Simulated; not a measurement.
# Breaking a chain at one bond: linear Tl chain

Runs of a linear Tl chain, by LDA; each point is a run of its own. Spin–orbit coupling is left out, which changes the bands of Tl strongly. Both spins are treated alike. The vertical scale is logarithmic.

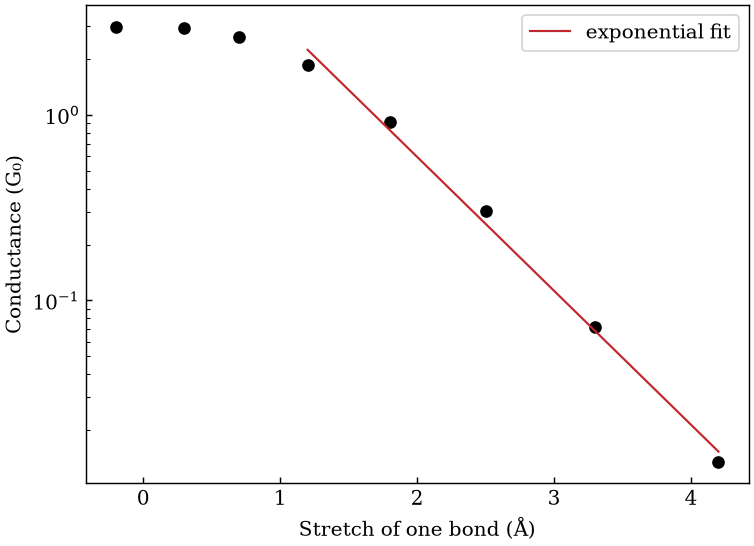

With the bond near its usual length the chain conducts 2.97 G₀; stretched by 4.2 Å it has 0.014 G₀ left. Beyond 0.9 Å of stretch the conductance falls by a factor e for every 0.60 Å, which is a decay of β = 1.66 per Å.

| Stretch of one bond (Å) | Conductance (G₀) |
| --- | --- |
| −0.2 | 2.97 |
| 0.3 | 2.94 |
| 0.7 | 2.63 |
| 1.2 | 1.87 |
| 1.8 | 0.914 |
| 2.5 | 0.302 |
| 3.3 | 0.0723 |
| 4.2 | 0.0135 |

Unless a measurement is named, the values are calculated.

Wall times in the study that this comes from, which may hold more runs than are used here (SCF, transmission and DOS, LDA, Tl, 12 atoms, k-mesh 1×1×4, cutoff 420 eV): 8 runs, 34 to 39 s each, on 4 threads of Arm Neoverse V1, shared host.
